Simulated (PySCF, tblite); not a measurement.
**CH₆BrFGe₂: geometry, infrared bands, NMR shifts and spin-spin couplings**

What infrared bands, NMR shifts and spin-spin couplings should CH₆BrFGe₂ (`F[C@H]([GeH3])[GeH2][Br]`) show?

The runs use tblite 0.8.0 and PySCF 2.14.0, with density-fitted response routines of our own; the level of theory stands in each step. All values are computed, except where a source is named. Atoms count from 0, in the outputs and in this text.

### 1 Starting geometry

11 atoms, charge 0, multiplicity 1; geometry from: force field or distance geometry start.

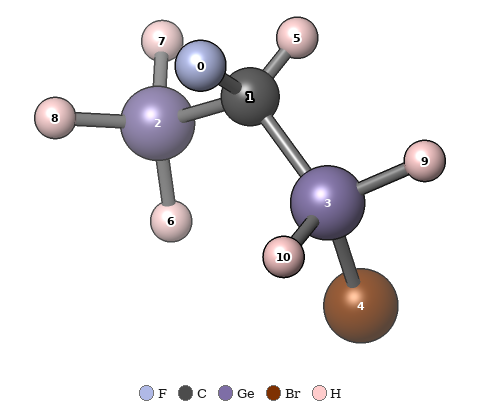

The starting geometry (fluorine light blue, carbon dark grey, germanium purple, bromine brown, hydrogen pink), atoms numbered.

### 2 Geometry optimisation with GFN2-xTB

Job settings and geometry (Å):

```
{"job": {"kind": "relax", "xc": "GFN2-xTB", "basis": "xTB"}, "charge": 0, "multiplicity": 1}
F      0.198500     1.490200     1.543600
C      0.017600     0.205100     1.057000
Ge     1.606900    -0.253600     0.055000
Ge    -1.618500     0.165300     0.052300
Br    -1.657100    -1.461400    -1.586400
H     -0.085300    -0.468300     1.932500
H      1.303900    -0.832200    -1.342700
H      2.438500    -1.239600     0.922300
H      2.515900     1.001600    -0.106800
H     -2.769400    -0.160300     1.072900
H     -1.945500     1.556000    -0.545800
```

Launch:

```sh
OMP_NUM_THREADS=1 python probes_run.py task.json out
```

This one command runs all jobs of the session in turn.

Log:

```text
step      E/eV     max force
  0    -486.57942    2.075
  1    -486.70733    1.207
  2    -486.79065    0.483
  3    -486.80177    0.291
  4    -486.81751    0.282
  5    -486.82895    0.332
  6    -486.83795    0.332
  7    -486.84335    0.200
  8    -486.84811    0.247
  9    -486.85210    0.197
 10    -486.85408    0.086
 11    -486.85498    0.077
 12    -486.85588    0.101
 13    -486.85705    0.128
 14    -486.85822    0.098
 15    -486.85894    0.057
 16    -486.85929    0.050
 17    -486.85959    0.066
 18    -486.85992    0.069
 19    -486.86021    0.048
 20    -486.86044    0.046
 21    -486.86068    0.047
 22    -486.86097    0.058
 23    -486.86130    0.057
 24    -486.86156    0.047
 25    -486.86179    0.048
 26    -486.86203    0.063
 27    -486.86233    0.057
 28    -486.86260    0.039
 29    -486.86279    0.038
 30    -486.86296    0.047
 31    -486.86322    0.073
 32    -486.86366    0.092
 33    -486.86426    0.086
 34    -486.86482    0.059
 35    -486.86522    0.051
 36    -486.86557    0.057
 37    -486.86616    0.078
 38    -486.86727    0.127
 39    -486.86907    0.170
 40    -486.87105    0.150
 41    -486.87336    0.160
 42    -486.87613    0.202
 43    -486.87982    0.263
 44    -486.87995    0.437
 45    -486.88819    0.283
 46    -486.89285    0.179
 47    -486.89802    0.220
 48    -486.90007    0.109
 49    -486.90226    0.111
 50    -486.90707    0.247
 51    -486.91013    0.074
 52    -486.91184    0.059
 53    -486.91287    0.149
 54    -486.91416    0.058
 55    -486.91479    0.063
 56    -486.91603    0.085
 57    -486.91652    0.064
 58    -486.91716    0.068
 59    -486.91784    0.054
 60    -486.91822    0.057
 61    -486.91846    0.039
 62    -486.91865    0.039
 63    -486.91882    0.043
 64    -486.91906    0.051
 65    -486.91940    0.057
 66    -486.91979    0.059
 67    -486.92014    0.054
 68    -486.92044    0.042
 69    -486.92064    0.037
 70    -486.92080    0.041
 71    -486.92103    0.044
 72    -486.92142    0.072
 73    -486.92201    0.093
 74    -486.92273    0.083
 75    -486.92334    0.075
 76    -486.92376    0.066
 77    -486.92420    0.063
 78    -486.92500    0.099
 79    -486.92626    0.140
 80    -486.92741    0.132
 81    -486.92794    0.075
 82    -486.92831    0.047
 83    -486.92850    0.044
 84    -486.92885    0.055
 85    -486.92936    0.066
 86    -486.92997    0.079
 87    -486.93039    0.052
 88    -486.93068    0.049
 89    -486.93102    0.052
 90    -486.93161    0.085
 91    -486.93269    0.128
 92    -486.93428    0.148
 93    -486.93580    0.131
 94    -486.93639    0.077
 95    -486.93744    0.056
 96    -486.93778    0.048
 97    -486.93821    0.031
 98    -486.93850    0.042
 99    -486.93876    0.036
100    -486.93888    0.027
101    -486.93900    0.021
102    -486.93914    0.025
103    -486.93923    0.028
104    -486.93929    0.019
105    -486.93932    0.015
106    -486.93934    0.013
107    -486.93936    0.013
108    -486.93941    0.016
109    -486.93948    0.023
110    -486.93957    0.025
111    -486.93964    0.017
112    -486.93967    0.015
113    -486.93971    0.019
114    -486.93978    0.026
115    -486.93989    0.037
116    -486.94003    0.034
117    -486.94011    0.017
118    -486.94013    0.005
```

Along the way: (not every step is listed)

```csv
step,energy from step 0 (eV),largest force (eV/Å)
0,0.0000,2.0755
1,-0.1279,1.2071
2,-0.2112,0.4827
3,-0.2223,0.2912
4,-0.2381,0.2816
5,-0.2495,0.3322
6,-0.2585,0.3316
7,-0.2639,0.1999
8,-0.2687,0.2465
18,-0.2805,0.0686
28,-0.2832,0.0395
38,-0.2878,0.1271
48,-0.3207,0.1085
58,-0.3377,0.0679
68,-0.3410,0.0420
78,-0.3456,0.0993
88,-0.3513,0.0487
98,-0.3591,0.0423
108,-0.3600,0.0160
113,-0.3603,0.0191
114,-0.3604,0.0260
115,-0.3605,0.0368
116,-0.3606,0.0337
117,-0.3607,0.0175
118,-0.3607,0.0046
```

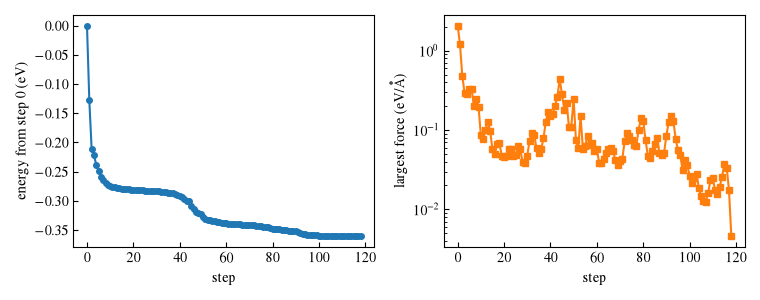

Energy and largest force along the relaxation.

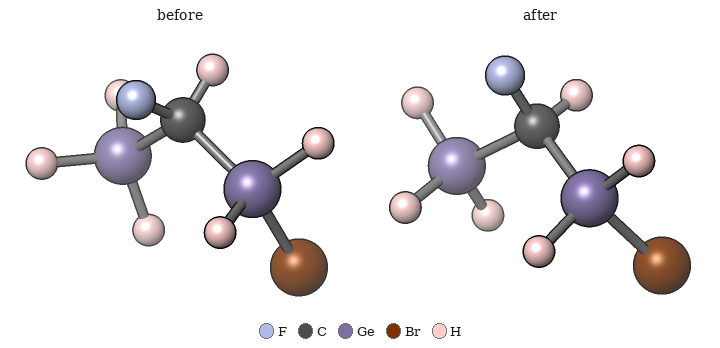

The geometry before (left) and after (right).

Close pairs (by a distance rule), those that changed most:

```csv
bond,before (Å),after (Å),change (Å)
C1–Ge3,1.920,1.993,+0.072
Ge2–H8,1.558,1.493,-0.065
Ge2–H7,1.554,1.491,-0.063
Ge3–H9,1.572,1.514,-0.059
C1–Ge2,1.934,1.987,+0.053
Ge2–H6,1.543,1.492,-0.051
Ge3–Br4,2.309,2.271,-0.039
Ge3–H10,1.549,1.512,-0.037
```

The next job starts from the end point, and lists it.

### 3 Infrared spectrum with GFN2-xTB

Job settings and geometry (Å):

```
{"job": {"kind": "ir", "xc": "GFN2-xTB", "basis": "xTB"}, "charge": 0, "multiplicity": 1}
F      0.154888     0.770274     2.092769
C      0.008497    -0.166175     1.066784
Ge     1.702270    -0.147458     0.028236
Ge    -1.639157     0.346616     0.069889
Br    -2.153149    -1.396438    -1.291446
H     -0.141841    -1.132619     1.561225
H      1.670967    -1.219070    -1.009414
H      2.828955    -0.355042     0.982845
H      1.841565     1.189157    -0.622888
H     -2.816632     0.559942     0.996582
H     -1.450939     1.553484    -0.820704
```

Log:

```text
mode    cm-1     km/mol
  1      21.3      4.46
  2      59.6      5.46
  3      96.0      0.30
  4     115.0      4.61
  5     195.9      7.66
  6     234.3      2.07
  7     306.8      9.93
  8     375.3     21.97
  9     434.5     10.99
 10     507.0     67.42
 11     550.1     52.13
 12     619.9    148.65
 13     645.5    503.91
 14     691.7     41.95
 15     747.9    302.66
 16     797.5    159.82
 17     825.7    108.93
 18     844.9    100.16
 19     969.8     46.72
 20    1040.4     38.93
 21    1224.1     10.28
 22    1866.3    189.89
 23    1934.8    377.04
 24    2008.4     95.66
 25    2095.0    366.94
 26    2105.2    451.56
 27    2882.3     33.17
```

The strongest bands and the atoms that carry them (share of the mass-weighted mode):

```csv
cm⁻¹,km/mol,atoms
620,148.7,"H9 32 %, C1 32 %, H8 11 %"
646,503.9,"H10 55 %, H9 18 %"
748,302.7,"H6 30 %, H7 30 %, H8 28 %"
798,159.8,"H9 46 %, H10 45 %"
1866,189.9,"H9 59 %, H10 40 %"
1935,377.0,"H10 58 %, H9 40 %"
2095,366.9,"H8 61 %, H6 20 %, H7 18 %"
2105,451.6,"H7 52 %, H6 47 %"
```

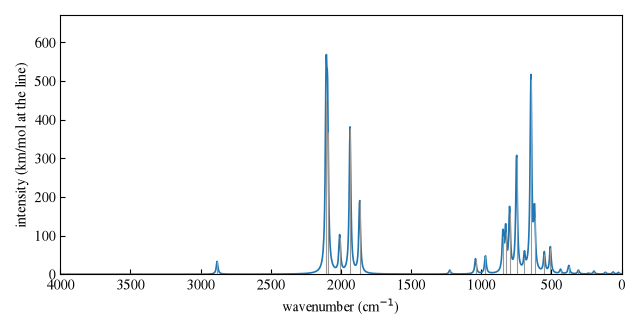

The infrared spectrum from these modes, unscaled. Lines are broadened to a width of 14 cm⁻¹ (Lorentzian).

### 4 Nuclear shieldings: PBE0/pcSseg-1

The job, as its differences from that of step 3:

```diff
@@ -1,2 +1,2 @@
-{"job": {"kind": "ir", "xc": "GFN2-xTB", "basis": "xTB"}, "charge": 0, "multiplicity": 1}
+{"job": {"kind": "nmr", "xc": "PBE0", "basis": "pcSseg-1"}, "charge": 0, "multiplicity": 1}
 F      0.154888     0.770274     2.092769
```

With the program's defaults for keys left out, this is: GIAO PBE0/pcSseg-1 NMR shielding, non-relativistic, gas phase.

Log:

```text
coarse grid: 47480 points
cycle   1  E = -6867.9221411385  dE = -2.231e+00  |g| = 1.416e+00  |ddm| = 3.293e+00
cycle   2  E = -6867.8565664918  dE =  6.557e-02  |g| = 1.380e+00  |ddm| = 1.271e+00
cycle   3  E = -6868.0280217458  dE = -1.715e-01  |g| = 2.658e-01  |ddm| = 8.882e-01
cycle   4  E = -6868.0368046785  dE = -8.783e-03  |g| = 8.719e-02  |ddm| = 1.719e-01
cycle   5  E = -6868.0377118792  dE = -9.072e-04  |g| = 1.593e-02  |ddm| = 4.735e-02
cycle   6  E = -6868.0377450857  dE = -3.321e-05  |g| = 2.967e-03  |ddm| = 1.084e-02
cycle   7  E = -6868.0377466446  dE = -1.559e-06  |g| = 1.141e-03  |ddm| = 3.779e-03
final grid: 94200 points
cycle   8  E = -6868.0377070818  dE =  1.843e-07  |g| = 1.512e-03  |ddm| = 2.635e-03
cycle   9  E = -6868.0377065652  dE =  5.166e-07  |g| = 2.107e-03  |ddm| = 3.237e-03
cycle  10  E = -6868.0377076268  dE = -1.062e-06  |g| = 1.602e-04  |ddm| = 1.869e-03
cycle  11  E = -6868.0377076305  dE = -3.691e-09  |g| = 2.053e-05  |ddm| = 1.054e-04
cycle  12  E = -6868.0377076306  dE = -5.093e-11  |g| = 6.833e-06  |ddm| = 1.855e-05
converged SCF energy = -6868.0377076306

GIAO shielding tensors (ppm)
atom      isotropic    diamagn.    paramagn.     s11        s22        s33       span
  0 F      453.349     474.788     -21.439    412.178    454.539    493.330     81.153
  1 C       97.085     250.259    -153.174     38.178     69.396    183.682    145.504
  2 Ge    1564.718    2755.404   -1190.686   1470.112   1562.195   1661.846    191.734
  3 Ge    1394.906    2753.743   -1358.836   1337.974   1373.888   1472.857    134.882
  4 Br    2836.705    3124.153    -287.448   2729.297   2857.173   2923.645    194.347
  5 H       25.850      30.127      -4.277     24.306     25.287     27.958      3.652
  6 H       27.684      28.857      -1.173     19.915     24.663     38.474     18.559
  7 H       27.767      28.467      -0.700     20.919     22.282     40.100     19.181
  8 H       27.911      28.989      -1.077     21.001     23.969     38.765     17.764
  9 H       26.125      27.059      -0.934     18.732     21.363     38.280     19.548
 10 H       26.325      27.760      -1.434     19.940     21.479     37.558     17.618
```

Run time: 55 s. Hardware: 1 thread of Arm Neoverse N1, shared host; peak memory 0.89 GiB.

Shifts follow as δ = σ(reference) − σ, with reference shieldings (ppm) from runs at the same level and on the same kind of geometry: 1H TMS 31.72, 13C TMS 186.9, 19F CFCl3 170.9, 73Ge GeMe4 1331, 79Br HBr 2622. The references are single molecules in the gas phase, so shifts against H2O, NH3, PH3, H3PO4 or CFCl3 are not on the usual liquid scales and can be off by tens of ppm. Atoms listed in one row are averaged.

```csv
atoms,environment,σ (ppm),δ (ppm)
C1,sp3 CH bonded to F and 2 Ge,97.1,89.8
H5,hydrogen on an sp3 CH bonded to F and 2 Ge,25.85,5.87
H9,"hydrogen on a germanium bonded to C, Br",26.12,5.59
H10,"hydrogen on a germanium bonded to C, Br",26.33,5.39
"H6, H7, H8",hydrogen on a germanium bonded to C,27.79,3.93
F0,fluorine on an sp3 carbon,453.3,-282.4
Ge3,"germanium bonded to C, Br, 2 H",1395,-64
Ge2,"germanium bonded to C, 3 H",1565,-234
Br4,bromine bonded to Ge,2837,-215
```

Charges from the same density, by scheme (e):

```csv
atoms,Mulliken,IAO,Hirshfeld,ESP fit
F0,-0.33,-0.32,-0.12,-0.18
C1,-0.33,-0.29,-0.09,-0.01
Ge2,0.28,0.48,0.29,0.20
Ge3,0.54,0.61,0.33,0.08
Br4,-0.37,-0.26,-0.14,-0.16
```

ESP fit charges:

```csv
atom,value (e)
F0,-0.18
C1,-0.01
Ge2,0.20
Ge3,0.08
Br4,-0.16
H5,0.11
H6,-0.05
H7,-0.04
H8,-0.03
H9,0.04
H10,0.03
```

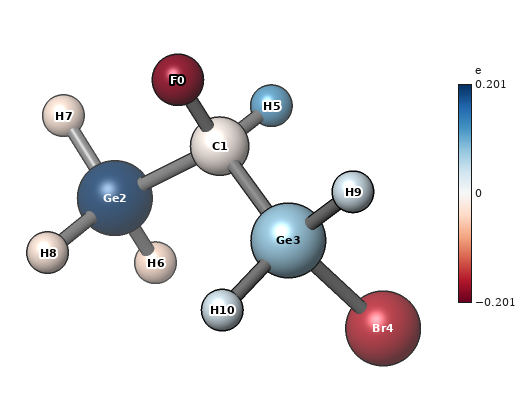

ESP fit charges, as colours on the atoms.

Mayer bond orders: F0–C1 0.78, C1–Ge2 0.84, C1–Ge3 0.87, Ge3–Br4 0.91.

### 5 Indirect couplings: B3LYP/pcSseg-1+pcJ-1

The job, as its differences from that of step 4:

```diff
@@ -1,2 +1,2 @@
-{"job": {"kind": "nmr", "xc": "PBE0", "basis": "pcSseg-1"}, "charge": 0, "multiplicity": 1}
+{"job": {"kind": "j", "xc": "B3LYP", "basis": "pcJ-1"}, "charge": 0, "multiplicity": 1}
 F      0.154888     0.770274     2.092769
```

With the program's defaults for keys left out, this is: B3LYP/pcJ-1 Br:pcSseg-1 Ge:pcSseg-1 indirect spin-spin coupling, non-relativistic, gas phase.

Log:

```text
coarse grid: 47480 points
cycle   1  E = -6869.0308518317  dE = -2.220e+00  |g| = 1.518e+00  |ddm| = 3.116e+00
cycle   2  E = -6868.9283611903  dE =  1.025e-01  |g| = 1.572e+00  |ddm| = 1.436e+00
cycle   3  E = -6869.1506041889  dE = -2.222e-01  |g| = 3.165e-01  |ddm| = 1.048e+00
cycle   4  E = -6869.1629318743  dE = -1.233e-02  |g| = 1.065e-01  |ddm| = 2.065e-01
cycle   5  E = -6869.1642069784  dE = -1.275e-03  |g| = 2.101e-02  |ddm| = 5.708e-02
cycle   6  E = -6869.1642651072  dE = -5.813e-05  |g| = 4.547e-03  |ddm| = 1.534e-02
cycle   7  E = -6869.1642692562  dE = -4.149e-06  |g| = 1.612e-03  |ddm| = 5.570e-03
final grid: 94200 points
cycle   8  E = -6869.1642247002  dE =  6.416e-07  |g| = 2.316e-03  |ddm| = 3.611e-03
cycle   9  E = -6869.1642228809  dE =  1.819e-06  |g| = 3.559e-03  |ddm| = 5.189e-03
cycle  10  E = -6869.1642259850  dE = -3.104e-06  |g| = 2.734e-04  |ddm| = 3.151e-03
cycle  11  E = -6869.1642259951  dE = -1.002e-08  |g| = 3.457e-05  |ddm| = 1.653e-04
cycle  12  E = -6869.1642259952  dE = -1.546e-10  |g| = 1.035e-05  |ddm| = 3.020e-05
converged SCF energy = -6869.1642259952

Indirect spin-spin couplings (Hz)
  i      j    bonds     total        FC       PSO       DSO        SD
  0 F    1 C    1   -243.880  -311.467    40.936     1.417    25.233
  0 F    5 H    2     56.624    42.956    15.528     0.533    -2.394
  0 F    6 H    3     38.810    41.296     0.692    -3.082    -0.096
  0 F    7 H    3      8.671     8.018     0.721     0.214    -0.282
  0 F    8 H    3      1.377     0.799     0.974    -0.143    -0.253
  0 F    9 H    3      6.031     5.472     0.630     0.218    -0.289
  0 F   10 H    3     -0.921    -0.994     0.941    -0.630    -0.238
  1 C    5 H    1    160.912   159.477    -0.501     1.937         -
  1 C    6 H    2     14.862    15.171    -0.036    -0.272         -
  1 C    7 H    2      3.060     3.378    -0.012    -0.306         -
  1 C    8 H    2      5.020     5.347    -0.047    -0.280         -
  1 C    9 H    2      8.072     8.427     0.001    -0.356         -
  1 C   10 H    2     14.317    14.716    -0.029    -0.369         -
  5 H    6 H    3     -0.765    -0.725     0.115    -0.154         -
  5 H    7 H    3      0.903     0.999     0.176    -0.273         -
  5 H    8 H    3      7.906     9.889     1.608    -3.590         -
  5 H    9 H    3     -0.662    -0.452     0.223    -0.433         -
  5 H   10 H    3      7.541     9.653     1.537    -3.649         -
  6 H    7 H    2      7.314    10.965     1.295    -4.946         -
  6 H    8 H    2      6.556     9.925     1.201    -4.570         -
  6 H    9 H    4     -2.211    -0.552     0.776    -2.434         -
  6 H   10 H    4     -0.274     0.043     0.149    -0.466         -
  7 H    8 H    2      9.113    12.525     1.197    -4.609         -
  7 H    9 H    4      4.427     5.736     0.806    -2.115         -
  7 H   10 H    4     -1.687    -0.209     0.710    -2.188         -
  8 H    9 H    4     -1.465    -0.103     0.661    -2.023         -
  8 H   10 H    4      1.552    -0.012    -0.723     2.287         -
  9 H   10 H    2     27.389    30.414     1.029    -4.054         -
```

Run time: 2 min. Hardware: 1 thread of Arm Neoverse N1, shared host; peak memory 1.1 GiB.

Couplings of 1 Hz or more, nine at most for each number of bonds, with means over like pairs (isotopes 13C, 19F, 1H):

```csv
pair,bonds,J (Hz),Fermi contact (Hz),dihedral (°)
F0–C1,1,-243.9,-311.5,–
C1–H5,1,160.9,159.5,–
F0–H5,2,56.6,43.0,–
H9–H10,2,27.4,30.4,–
C1–H10,2,14.3,14.7,–
C1–H9,2,8.1,8.4,–
H6–H7,2,7.7,11.1,–
C1–H6,2,7.6,8.0,–
F0–H6,3,16.3,16.7,–
H5–H10,3,7.5,9.7,-171
F0–H9,3,6.0,5.5,-50
H5–H6,3,2.7,3.4,–
```

The spin-dipole term was solved for some atoms only; pairs without it lack that part.

The response was solved for the nuclei of C, F, H alone, so couplings that need other nuclei can be missing.

Quadrupole couplings from the field gradients of the same density:

```csv
atom,isotope,eQq/h (MHz),η
Br4,79Br,373.0,0.05
Ge3,73Ge,-87.8,0.22
Ge2,73Ge,-28.9,0.11
```

Joined with the shifts from before (PBE0/pcSseg-1, unscaled), the couplings predict the line list below for 600 MHz. Couplings to quadrupolar nuclei are left out.

1H NMR δ 5.87 (ddq, J = 56.6, 7.5, 2.7 Hz, 1H), 5.59 (dd, J = 27.4, 6.0 Hz, 1H), 5.39 (dd, J = 27.4, 7.5 Hz, 1H), 3.93 (dd, J = 16.3, 2.7 Hz, 3H).

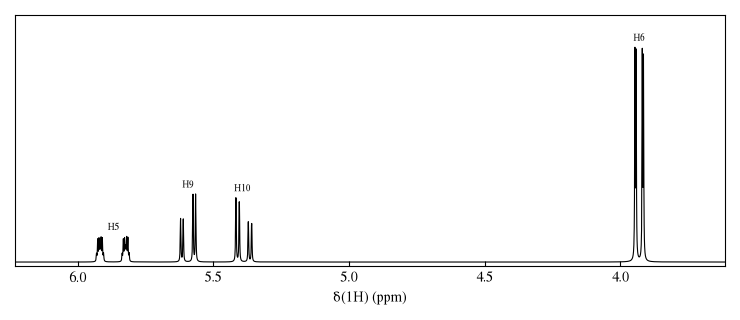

Simulated proton spectrum at 600 MHz, by exact diagonalisation of each spin system; lines 1.2 Hz wide, exchangeable protons uncoupled.

### 6 Results

```
                                                              quantity                       value
                             strongest single infrared mode (GFN2-xTB)        646 cm⁻¹, 504 km/mol
                                          zero-point energy (GFN2-xTB)               34.6 kcal/mol
                                13C shifts against TMS (PBE0/pcSseg-1)                    89.8 ppm
1H shifts against TMS (PBE0/pcSseg-1, means over atoms taken as alike)  5.87, 5.59, 5.39, 3.93 ppm
                              19F shifts against CFCl3 (PBE0/pcSseg-1)                  -282.4 ppm
                             73Ge shifts against GeMe4 (PBE0/pcSseg-1)               -64, -234 ppm
                               79Br shifts against HBr (PBE0/pcSseg-1)                    -215 ppm
                  largest coupling of the table (B3LYP/pcSseg-1+pcJ-1)    1J(F,C) F0–C1, -243.9 Hz
```

In words: Over 118 steps the energy fell by 0.361 eV; of the close pairs, C1–Ge3 changed most, 1.920 to 1.993 Å. No mode is imaginary among the 27: a minimum at this level. The strongest single mode, at 646 cm⁻¹, moves mainly H10. GFN2-xTB is a fitted tight-binding method: band positions and strengths are rough. Its intensities can rank the bands wrongly. H5 (hydrogen on an sp3 CH bonded to F and 2 Ge) lies farthest downfield among hydrogen, at 5.87 ppm; its carbon carries F, hence the downfield position. Of the pairs tabulated at B3LYP/pcSseg-1+pcJ-1, F0–C1 couples most strongly (-243.9 Hz; Fermi contact -311.5 Hz). Couplings across rotatable bonds belong to this one conformer; where others are populated, the observed values are averages. Spin-orbit coupling is left out, which matters for shieldings and couplings at and beside the heavy atoms.
